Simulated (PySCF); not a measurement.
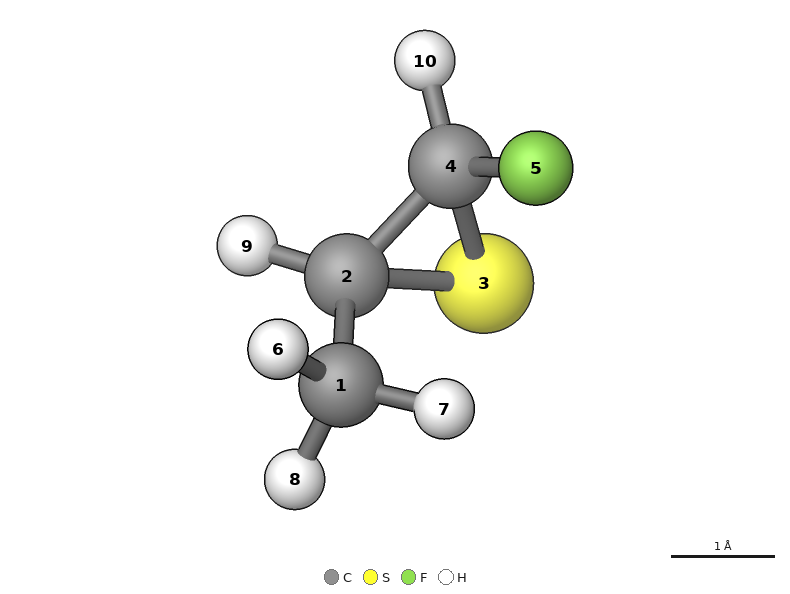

Orthographic view with a scale bar. The geometry was computed by an optimisation with PBE0-D3(BJ)/def2-SVP. No frequency run is at hand to confirm it as a minimum.

Write Cartesian coordinates in Å in the frame of the picture: x to the right, y up, z towards the viewer, origin at the mean of the atomic positions.

```xyz
10
C3H5FS
C   -0.43  -1.00   0.61
C   -0.37   0.06  -0.45
S    0.96  -0.01  -1.70
C    0.64   1.13  -0.35
F    1.47   1.11   0.71
H   -1.04  -0.65   1.46
H    0.58  -1.23   0.99
H   -0.88  -1.92   0.22
H   -1.34   0.36  -0.87
H    0.39   2.16  -0.63
```

Time and hardware: the PBE0-D3(BJ)/def2-SVP geometry optimisation behind this (10 atoms in its input) took 20 s of wall time on one thread (processor not recorded).
